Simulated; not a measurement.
**Run report: BH2OF3, molecular dynamics (part 1 of 3)**

BH2OF3, computed with RKS PBE0-D4/def2-SVP.

It belongs to a series of runs on one base structure; here: dynamics from the highest image of the converged band. Figures and captions count atoms from 1; the log counts them from 0 in places.

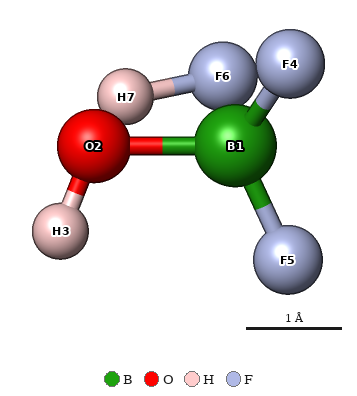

Fig. 1: The starting structure (ball-and-stick view, seen at a tilt; atoms are numbered from 1 in the order of the input).

**Input**
```yaml
crystal:
  periodic: [false, false, false]
  atoms:
    - { symbol: B, position_ang: [0.002755, 0.142747, 0.121066] }
    - { symbol: O, position_ang: [0.001706, -0.060817, 1.593323] }
    - { symbol: H, position_ang: [-0.838069, -0.422835, 1.903025] }
    - { symbol: F, position_ang: [1.129134, -0.182198, -0.497545] }
    - { symbol: F, position_ang: [-1.16395, -0.116344, -0.474453] }
    - { symbol: F, position_ang: [0.064509, 1.755487, 0.453655] }
    - { symbol: H, position_ang: [0.017515, 1.206161, 1.419033] }
basis:
  gaussian: { orbitals: def2-SVP }
hamiltonian:
  xc: pbe0
  dispersion: d4
md:
  timestep: 0.5
  n_steps: 200
  ensemble: nve
  temperature: 100.0
  initial_velocities: maxwell_boltzmann
  seed: 8069
```

Run on 1 thread of Intel Xeon (Granite Rapids), 32 GiB of memory available, shared host.

Command:
```bash
dft run input.yaml --threads 1 --pin off --max-ram 2048MiB --backend cpu --events-out ev --progress --plain --runs-dir out
```

**What the program printed**
```
Engine: dft, x86_64-unknown-linux-gnu
Functional definition: PBE0
  parameter a = 0.25
  parameter kappa = 0.804
  parameter beta = 0.06672455060314922
  exchange = (1 - a)*pbe_x(kappa = kappa, mu = beta*pi^2/3) + a*exact_x
  correlation = pbe_c(beta = beta)
837 factors; integrals over basis functions are off by at most 2.9e-4 eV
mean field evaluation 1: about -10887.5689 eV, gradient 5.1e1 eV
mean field evaluation 2: about -10885.4158 eV, gradient 6.3e1 eV
mean field evaluation 4: about -10891.5870 eV, gradient 1.7e0 eV
mean field evaluation 8: about -10891.6525 eV, gradient 9.2e-2 eV
mean field evaluation 16: about -10891.6525 eV, gradient 6.8e-6 eV
mean field -10891.65253015 eV, -400.2608478556 hartree, gradient 6.8e-6 eV, S^2 0.000000; 0 other end points of the search recorded, 0 dependent functions left out
the calculation of the forces begins
reference -10891.65254954 eV, -400.2608485683 hartree; 21, 21 occupied and 59, 59 virtual orbitals, 837 factors
md step     0: t =     0.00 fs  T =   100.0 K  F+E_penalty+E_count = -10891.72391499 eV  E_kin = 0.064630 eV  conserved = -10891.65928499 eV  (26 SCF iters)
these checks for a lower state are left out or cut short: starts, cluster_reference, orbital_swaps, neighbouring_geometries, increment
837 factors; integrals over basis functions are off by at most 2.9e-4 eV
mean field -10891.65238602 eV, -400.2608425591 hartree, gradient 1.2e-5 eV, S^2 0.000000; 0 other end points of the search recorded, 0 dependent functions left out
the calculation of the forces begins
reference -10891.65240539 eV, -400.2608432710 hartree; 21, 21 occupied and 59, 59 virtual orbitals, 837 factors
md step     1: t =     0.50 fs  T =    99.8 K  F+E_penalty+E_count = -10891.72377399 eV  E_kin = 0.064490 eV  conserved = -10891.65928372 eV  (31 SCF iters)
[... from here on the SCF iterations and repeated set-up lines of each step are left out, up to the last step ...]
md step     2: t =     1.00 fs  T =    99.2 K  F+E_penalty+E_count = -10891.72339572 eV  E_kin = 0.064117 eV  conserved = -10891.65927874 eV  (31 SCF iters)
md step     3: t =     1.50 fs  T =    98.4 K  F+E_penalty+E_count = -10891.72286332 eV  E_kin = 0.063592 eV  conserved = -10891.65927092 eV  (31 SCF iters)
md step     4: t =     2.00 fs  T =    97.5 K  F+E_penalty+E_count = -10891.72230483 eV  E_kin = 0.063043 eV  conserved = -10891.65926181 eV  (31 SCF iters)
md step     5: t =     2.50 fs  T =    96.9 K  F+E_penalty+E_count = -10891.72186819 eV  E_kin = 0.062615 eV  conserved = -10891.65925270 eV  (31 SCF iters)
md step     6: t =     3.00 fs  T =    96.6 K  F+E_penalty+E_count = -10891.72170096 eV  E_kin = 0.062457 eV  conserved = -10891.65924385 eV  (31 SCF iters)
md step     7: t =     3.50 fs  T =    97.0 K  F+E_penalty+E_count = -10891.72194421 eV  E_kin = 0.062709 eV  conserved = -10891.65923503 eV  (31 SCF iters)
md step     8: t =     4.00 fs  T =    98.3 K  F+E_penalty+E_count = -10891.72274050 eV  E_kin = 0.063516 eV  conserved = -10891.65922489 eV  (31 SCF iters)
md step     9: t =     4.50 fs  T =   100.6 K  F+E_penalty+E_count = -10891.72425422 eV  E_kin = 0.065042 eV  conserved = -10891.65921217 eV  (31 SCF iters)
md step    10: t =     5.00 fs  T =   104.4 K  F+E_penalty+E_count = -10891.72669183 eV  E_kin = 0.067496 eV  conserved = -10891.65919595 eV  (31 SCF iters)
md step    11: t =     5.50 fs  T =   110.1 K  F+E_penalty+E_count = -10891.73031390 eV  E_kin = 0.071137 eV  conserved = -10891.65917708 eV  (31 SCF iters)
md step    12: t =     6.00 fs  T =   118.0 K  F+E_penalty+E_count = -10891.73542853 eV  E_kin = 0.076272 eV  conserved = -10891.65915622 eV  (31 SCF iters)
md step    13: t =     6.50 fs  T =   128.8 K  F+E_penalty+E_count = -10891.74237375 eV  E_kin = 0.083238 eV  conserved = -10891.65913563 eV  (31 SCF iters)
md step    14: t =     7.00 fs  T =   142.9 K  F+E_penalty+E_count = -10891.75148868 eV  E_kin = 0.092371 eV  conserved = -10891.65911721 eV  (31 SCF iters)
md step    15: t =     7.50 fs  T =   160.9 K  F+E_penalty+E_count = -10891.76308733 eV  E_kin = 0.103985 eV  conserved = -10891.65910260 eV  (31 SCF iters)
md step    16: t =     8.00 fs  T =   183.1 K  F+E_penalty+E_count = -10891.77743647 eV  E_kin = 0.118342 eV  conserved = -10891.65909404 eV  (26 SCF iters)
md step    17: t =     8.50 fs  T =   209.9 K  F+E_penalty+E_count = -10891.79473006 eV  E_kin = 0.135635 eV  conserved = -10891.65909463 eV  (30 SCF iters)
md step    18: t =     9.00 fs  T =   241.3 K  F+E_penalty+E_count = -10891.81504962 eV  E_kin = 0.155940 eV  conserved = -10891.65910934 eV  (30 SCF iters)
md step    19: t =     9.50 fs  T =   277.2 K  F+E_penalty+E_count = -10891.83830008 eV  E_kin = 0.179156 eV  conserved = -10891.65914447 eV  (30 SCF iters)
md step    20: t =    10.00 fs  T =   317.1 K  F+E_penalty+E_count = -10891.86413030 eV  E_kin = 0.204926 eV  conserved = -10891.65920471 eV  (30 SCF iters)
md step    21: t =    10.50 fs  T =   359.9 K  F+E_penalty+E_count = -10891.89187952 eV  E_kin = 0.232592 eV  conserved = -10891.65928790 eV  (30 SCF iters)
md step    22: t =    11.00 fs  T =   404.2 K  F+E_penalty+E_count = -10891.92062432 eV  E_kin = 0.261246 eV  conserved = -10891.65937844 eV  (30 SCF iters, 3 dispersion substeps)
md step    23: t =    11.50 fs  T =   448.7 K  F+E_penalty+E_count = -10891.94941107 eV  E_kin = 0.289966 eV  conserved = -10891.65944526 eV  (30 SCF iters, 3 dispersion substeps)
md step    24: t =    12.00 fs  T =   492.4 K  F+E_penalty+E_count = -10891.97769178 eV  E_kin = 0.318240 eV  conserved = -10891.65945163 eV  (30 SCF iters, 3 dispersion substeps)
md step    25: t =    12.50 fs  T =   536.0 K  F+E_penalty+E_count = -10892.00581100 eV  E_kin = 0.346430 eV  conserved = -10891.65938071 eV  (30 SCF iters, 3 dispersion substeps)
md step    26: t =    13.00 fs  T =   581.6 K  F+E_penalty+E_count = -10892.03517304 eV  E_kin = 0.375909 eV  conserved = -10891.65926382 eV  (30 SCF iters, 3 dispersion substeps)
md step    27: t =    13.50 fs  T =   632.1 K  F+E_penalty+E_count = -10892.06769716 eV  E_kin = 0.408511 eV  conserved = -10891.65918590 eV  (30 SCF iters, 3 dispersion substeps)
md step    28: t =    14.00 fs  T =   689.1 K  F+E_penalty+E_count = -10892.10457303 eV  E_kin = 0.445340 eV  conserved = -10891.65923298 eV  (30 SCF iters, 3 dispersion substeps)
md step    29: t =    14.50 fs  T =   751.4 K  F+E_penalty+E_count = -10892.14506669 eV  E_kin = 0.485647 eV  conserved = -10891.65941972 eV  (30 SCF iters, 3 dispersion substeps)
md step    30: t =    15.00 fs  T =   815.0 K  F+E_penalty+E_count = -10892.18638662 eV  E_kin = 0.526722 eV  conserved = -10891.65966504 eV  (30 SCF iters, 3 dispersion substeps)
md step    31: t =    15.50 fs  T =   874.3 K  F+E_penalty+E_count = -10892.22491755 eV  E_kin = 0.565069 eV  conserved = -10891.65984889 eV  (30 SCF iters, 3 dispersion substeps)
md step    32: t =    16.00 fs  T =   925.5 K  F+E_penalty+E_count = -10892.25801948 eV  E_kin = 0.598127 eV  conserved = -10891.65989204 eV  (30 SCF iters, 3 dispersion substeps)
md step    33: t =    16.50 fs  T =   967.7 K  F+E_penalty+E_count = -10892.28522180 eV  E_kin = 0.625427 eV  conserved = -10891.65979507 eV  (30 SCF iters, 3 dispersion substeps)
md step    34: t =    17.00 fs  T =  1003.6 K  F+E_penalty+E_count = -10892.30822617 eV  E_kin = 0.648605 eV  conserved = -10891.65962137 eV  (26 SCF iters, 3 dispersion substeps)
md step    35: t =    17.50 fs  T =  1037.4 K  F+E_penalty+E_count = -10892.32994515 eV  E_kin = 0.670489 eV  conserved = -10891.65945567 eV  (30 SCF iters, 3 dispersion substeps)
md step    36: t =    18.00 fs  T =  1073.5 K  F+E_penalty+E_count = -10892.35317903 eV  E_kin = 0.693809 eV  conserved = -10891.65937012 eV  (30 SCF iters, 3 dispersion substeps)
md step    37: t =    18.50 fs  T =  1114.1 K  F+E_penalty+E_count = -10892.37945354 eV  E_kin = 0.720044 eV  conserved = -10891.65941000 eV  (30 SCF iters, 3 dispersion substeps)
md step    38: t =    19.00 fs  T =  1158.5 K  F+E_penalty+E_count = -10892.40829850 eV  E_kin = 0.748716 eV  conserved = -10891.65958292 eV  (30 SCF iters, 3 dispersion substeps)
md step    39: t =    19.50 fs  T =  1202.6 K  F+E_penalty+E_count = -10892.43712054 eV  E_kin = 0.777265 eV  conserved = -10891.65985544 eV  (30 SCF iters, 3 dispersion substeps)
md step    40: t =    20.00 fs  T =  1240.3 K  F+E_penalty+E_count = -10892.46175697 eV  E_kin = 0.801609 eV  conserved = -10891.66014776 eV  (29 SCF iters, 3 dispersion substeps)
md step    41: t =    20.50 fs  T =  1264.8 K  F+E_penalty+E_count = -10892.47775451 eV  E_kin = 0.817410 eV  conserved = -10891.66034438 eV  (29 SCF iters, 3 dispersion substeps)
md step    42: t =    21.00 fs  T =  1271.6 K  F+E_penalty+E_count = -10892.48217209 eV  E_kin = 0.821837 eV  conserved = -10891.66033490 eV  (29 SCF iters, 3 dispersion substeps)
md step    43: t =    21.50 fs  T =  1261.3 K  F+E_penalty+E_count = -10892.47523492 eV  E_kin = 0.815146 eV  conserved = -10891.66008891 eV  (29 SCF iters, 3 dispersion substeps)
md step    44: t =    22.00 fs  T =  1239.4 K  F+E_penalty+E_count = -10892.46072010 eV  E_kin = 0.801003 eV  conserved = -10891.65971722 eV  (28 SCF iters, 3 dispersion substeps)
md step    45: t =    22.50 fs  T =  1214.3 K  F+E_penalty+E_count = -10892.44424978 eV  E_kin = 0.784817 eV  conserved = -10891.65943252 eV  (29 SCF iters, 3 dispersion substeps)
md step    46: t =    23.00 fs  T =  1192.6 K  F+E_penalty+E_count = -10892.43015633 eV  E_kin = 0.770763 eV  conserved = -10891.65939288 eV  (29 SCF iters, 3 dispersion substeps)
md step    47: t =    23.50 fs  T =  1175.3 K  F+E_penalty+E_count = -10892.41919278 eV  E_kin = 0.759629 eV  conserved = -10891.65956409 eV  (29 SCF iters, 3 dispersion substeps)
md step    48: t =    24.00 fs  T =  1159.3 K  F+E_penalty+E_count = -10892.40901999 eV  E_kin = 0.749264 eV  conserved = -10891.65975632 eV  (29 SCF iters, 3 dispersion substeps)
md step    49: t =    24.50 fs  T =  1140.6 K  F+E_penalty+E_count = -10892.39695894 eV  E_kin = 0.737166 eV  conserved = -10891.65979271 eV  (29 SCF iters, 3 dispersion substeps)
md step    50: t =    25.00 fs  T =  1118.7 K  F+E_penalty+E_count = -10892.38262541 eV  E_kin = 0.722996 eV  conserved = -10891.65962895 eV  (28 SCF iters, 3 dispersion substeps)
md step    51: t =    25.50 fs  T =  1097.5 K  F+E_penalty+E_count = -10892.36865348 eV  E_kin = 0.709308 eV  conserved = -10891.65934530 eV  (28 SCF iters, 3 dispersion substeps)
md step    52: t =    26.00 fs  T =  1083.8 K  F+E_penalty+E_count = -10892.35953177 eV  E_kin = 0.700464 eV  conserved = -10891.65906817 eV  (26 SCF iters, 3 dispersion substeps)
md step    53: t =    26.50 fs  T =  1084.3 K  F+E_penalty+E_count = -10892.35965746 eV  E_kin = 0.700752 eV  conserved = -10891.65890529 eV  (29 SCF iters, 3 dispersion substeps)
md step    54: t =    27.00 fs  T =  1102.7 K  F+E_penalty+E_count = -10892.37161989 eV  E_kin = 0.712702 eV  conserved = -10891.65891745 eV  (29 SCF iters, 3 dispersion substeps)
md step    55: t =    27.50 fs  T =  1138.9 K  F+E_penalty+E_count = -10892.39520066 eV  E_kin = 0.736085 eV  conserved = -10891.65911518 eV  (29 SCF iters, 3 dispersion substeps)
md step    56: t =    28.00 fs  T =  1187.9 K  F+E_penalty+E_count = -10892.42719902 eV  E_kin = 0.767740 eV  conserved = -10891.65945871 eV  (29 SCF iters, 3 dispersion substeps)
md step    57: t =    28.50 fs  T =  1241.3 K  F+E_penalty+E_count = -10892.46208865 eV  E_kin = 0.802231 eV  conserved = -10891.65985800 eV  (29 SCF iters, 3 dispersion substeps)
md step    58: t =    29.00 fs  T =  1289.3 K  F+E_penalty+E_count = -10892.49348551 eV  E_kin = 0.833304 eV  conserved = -10891.66018144 eV  (29 SCF iters, 3 dispersion substeps)
md step    59: t =    29.50 fs  T =  1324.4 K  F+E_penalty+E_count = -10892.51622580 eV  E_kin = 0.855928 eV  conserved = -10891.66029786 eV  (28 SCF iters, 3 dispersion substeps)
md step    60: t =    30.00 fs  T =  1343.3 K  F+E_penalty+E_count = -10892.52836288 eV  E_kin = 0.868207 eV  conserved = -10891.66015624 eV  (29 SCF iters, 3 dispersion substeps)
md step    61: t =    30.50 fs  T =  1349.2 K  F+E_penalty+E_count = -10892.53186719 eV  E_kin = 0.872008 eV  conserved = -10891.65985877 eV  (28 SCF iters, 3 dispersion substeps)
md step    62: t =    31.00 fs  T =  1348.3 K  F+E_penalty+E_count = -10892.53103173 eV  E_kin = 0.871403 eV  conserved = -10891.65962849 eV  (28 SCF iters, 3 dispersion substeps)
md step    63: t =    31.50 fs  T =  1345.4 K  F+E_penalty+E_count = -10892.52916836 eV  E_kin = 0.869527 eV  conserved = -10891.65964114 eV  (28 SCF iters, 3 dispersion substeps)
md step    64: t =    32.00 fs  T =  1340.2 K  F+E_penalty+E_count = -10892.52604913 eV  E_kin = 0.866181 eV  conserved = -10891.65986787 eV  (29 SCF iters, 3 dispersion substeps)
md step    65: t =    32.50 fs  T =  1327.9 K  F+E_penalty+E_count = -10892.51830749 eV  E_kin = 0.858198 eV  conserved = -10891.66010993 eV  (29 SCF iters, 3 dispersion substeps)
md step    66: t =    33.00 fs  T =  1303.0 K  F+E_penalty+E_count = -10892.50233273 eV  E_kin = 0.842155 eV  conserved = -10891.66017739 eV  (29 SCF iters, 3 dispersion substeps)
md step    67: t =    33.50 fs  T =  1264.2 K  F+E_penalty+E_count = -10892.47710348 eV  E_kin = 0.817083 eV  conserved = -10891.66002039 eV  (28 SCF iters, 3 dispersion substeps)
md step    68: t =    34.00 fs  T =  1215.1 K  F+E_penalty+E_count = -10892.44503068 eV  E_kin = 0.785317 eV  conserved = -10891.65971376 eV  (28 SCF iters, 3 dispersion substeps)
md step    69: t =    34.50 fs  T =  1162.8 K  F+E_penalty+E_count = -10892.41088830 eV  E_kin = 0.751512 eV  conserved = -10891.65937672 eV  (29 SCF iters, 3 dispersion substeps)
md step    70: t =    35.00 fs  T =  1115.4 K  F+E_penalty+E_count = -10892.37997913 eV  E_kin = 0.720868 eV  conserved = -10891.65911153 eV  (29 SCF iters, 3 dispersion substeps)
md step    71: t =    35.50 fs  T =  1079.3 K  F+E_penalty+E_count = -10892.35650181 eV  E_kin = 0.697521 eV  conserved = -10891.65898084 eV  (27 SCF iters, 3 dispersion substeps)
md step    72: t =    36.00 fs  T =  1057.6 K  F+E_penalty+E_count = -10892.34251684 eV  E_kin = 0.683509 eV  conserved = -10891.65900765 eV  (30 SCF iters, 3 dispersion substeps)
md step    73: t =    36.50 fs  T =  1049.7 K  F+E_penalty+E_count = -10892.33757614 eV  E_kin = 0.678403 eV  conserved = -10891.65917285 eV  (30 SCF iters, 3 dispersion substeps)
md step    74: t =    37.00 fs  T =  1051.6 K  F+E_penalty+E_count = -10892.33905683 eV  E_kin = 0.679646 eV  conserved = -10891.65941073 eV  (30 SCF iters, 3 dispersion substeps)
md step    75: t =    37.50 fs  T =  1057.8 K  F+E_penalty+E_count = -10892.34325326 eV  E_kin = 0.683639 eV  conserved = -10891.65961379 eV  (29 SCF iters, 3 dispersion substeps)
md step    76: t =    38.00 fs  T =  1063.6 K  F+E_penalty+E_count = -10892.34710055 eV  E_kin = 0.687436 eV  conserved = -10891.65966414 eV  (30 SCF iters, 3 dispersion substeps)
md step    77: t =    38.50 fs  T =  1068.3 K  F+E_penalty+E_count = -10892.34993575 eV  E_kin = 0.690421 eV  conserved = -10891.65951458 eV  (29 SCF iters, 3 dispersion substeps)
md step    78: t =    39.00 fs  T =  1075.2 K  F+E_penalty+E_count = -10892.35413096 eV  E_kin = 0.694876 eV  conserved = -10891.65925529 eV  (31 SCF iters, 3 dispersion substeps)
md step    79: t =    39.50 fs  T =  1090.1 K  F+E_penalty+E_count = -10892.36362958 eV  E_kin = 0.704537 eV  conserved = -10891.65909260 eV  (31 SCF iters, 3 dispersion substeps)
md step    80: t =    40.00 fs  T =  1116.6 K  F+E_penalty+E_count = -10892.38083154 eV  E_kin = 0.721635 eV  conserved = -10891.65919674 eV  (31 SCF iters, 3 dispersion substeps)
md step    81: t =    40.50 fs  T =  1152.0 K  F+E_penalty+E_count = -10892.40408205 eV  E_kin = 0.744533 eV  conserved = -10891.65954866 eV  (31 SCF iters, 3 dispersion substeps)
md step    82: t =    41.00 fs  T =  1188.3 K  F+E_penalty+E_count = -10892.42794821 eV  E_kin = 0.767992 eV  conserved = -10891.65995649 eV  (30 SCF iters, 3 dispersion substeps)
md step    83: t =    41.50 fs  T =  1215.9 K  F+E_penalty+E_count = -10892.44605409 eV  E_kin = 0.785834 eV  conserved = -10891.66022044 eV  (30 SCF iters, 3 dispersion substeps)
md step    84: t =    42.00 fs  T =  1228.3 K  F+E_penalty+E_count = -10892.45412449 eV  E_kin = 0.793861 eV  conserved = -10891.66026341 eV  (29 SCF iters, 3 dispersion substeps)
md step    85: t =    42.50 fs  T =  1224.1 K  F+E_penalty+E_count = -10892.45127431 eV  E_kin = 0.791143 eV  conserved = -10891.66013135 eV  (28 SCF iters, 3 dispersion substeps)
md step    86: t =    43.00 fs  T =  1206.1 K  F+E_penalty+E_count = -10892.43940769 eV  E_kin = 0.779485 eV  conserved = -10891.65992303 eV  (27 SCF iters, 3 dispersion substeps)
md step    87: t =    43.50 fs  T =  1179.0 K  F+E_penalty+E_count = -10892.42172008 eV  E_kin = 0.761990 eV  conserved = -10891.65973053 eV  (28 SCF iters, 3 dispersion substeps)
md step    88: t =    44.00 fs  T =  1147.5 K  F+E_penalty+E_count = -10892.40123082 eV  E_kin = 0.741616 eV  conserved = -10891.65961510 eV  (27 SCF iters, 3 dispersion substeps)
md step    89: t =    44.50 fs  T =  1114.3 K  F+E_penalty+E_count = -10892.37977016 eV  E_kin = 0.720166 eV  conserved = -10891.65960401 eV  (28 SCF iters, 3 dispersion substeps)
md step    90: t =    45.00 fs  T =  1079.7 K  F+E_penalty+E_count = -10892.35752933 eV  E_kin = 0.697841 eV  conserved = -10891.65968810 eV  (26 SCF iters, 3 dispersion substeps)
md step    91: t =    45.50 fs  T =  1042.0 K  F+E_penalty+E_count = -10892.33324092 eV  E_kin = 0.673429 eV  conserved = -10891.65981227 eV  (28 SCF iters, 3 dispersion substeps)
md step    92: t =    46.00 fs  T =   998.3 K  F+E_penalty+E_count = -10892.30508394 eV  E_kin = 0.645204 eV  conserved = -10891.65988012 eV  (28 SCF iters, 3 dispersion substeps)
md step    93: t =    46.50 fs  T =   947.6 K  F+E_penalty+E_count = -10892.27221123 eV  E_kin = 0.612425 eV  conserved = -10891.65978633 eV  (28 SCF iters, 3 dispersion substeps)
md step    94: t =    47.00 fs  T =   892.5 K  F+E_penalty+E_count = -10892.23632206 eV  E_kin = 0.576830 eV  conserved = -10891.65949195 eV  (27 SCF iters, 3 dispersion substeps)
md step    95: t =    47.50 fs  T =   840.2 K  F+E_penalty+E_count = -10892.20214521 eV  E_kin = 0.543051 eV  conserved = -10891.65909450 eV  (30 SCF iters, 3 dispersion substeps)
md step    96: t =    48.00 fs  T =   800.0 K  F+E_penalty+E_count = -10892.17586454 eV  E_kin = 0.517062 eV  conserved = -10891.65880277 eV  (30 SCF iters, 3 dispersion substeps)
md step    97: t =    48.50 fs  T =   778.6 K  F+E_penalty+E_count = -10892.16197416 eV  E_kin = 0.503191 eV  conserved = -10891.65878297 eV  (23 SCF iters, 3 dispersion substeps)
md step    98: t =    49.00 fs  T =   776.4 K  F+E_penalty+E_count = -10892.16082514 eV  E_kin = 0.501812 eV  conserved = -10891.65901303 eV  (23 SCF iters, 3 dispersion substeps)
md step    99: t =    49.50 fs  T =   788.5 K  F+E_penalty+E_count = -10892.16893321 eV  E_kin = 0.509621 eV  conserved = -10891.65931271 eV  (30 SCF iters, 3 dispersion substeps)
md step   100: t =    50.00 fs  T =   807.8 K  F+E_penalty+E_count = -10892.18162196 eV  E_kin = 0.522110 eV  conserved = -10891.65951167 eV  (29 SCF iters, 3 dispersion substeps)
md step   101: t =    50.50 fs  T =   829.4 K  F+E_penalty+E_count = -10892.19561793 eV  E_kin = 0.536056 eV  conserved = -10891.65956226 eV  (28 SCF iters, 3 dispersion substeps)
md step   102: t =    51.00 fs  T =   851.6 K  F+E_penalty+E_count = -10892.20989588 eV  E_kin = 0.550378 eV  conserved = -10891.65951762 eV  (28 SCF iters, 3 dispersion substeps)
md step   103: t =    51.50 fs  T =   875.0 K  F+E_penalty+E_count = -10892.22496909 eV  E_kin = 0.565514 eV  conserved = -10891.65945550 eV  (28 SCF iters, 3 dispersion substeps)
```

Timing: the PBE0-D4/def2-SVP dynamics run behind this (7 atoms in its input) took 4.5 min of wall time on one thread of Intel Xeon 6975P-C (Granite Rapids). The machine was shared, so the time is rough. The program was a development build.
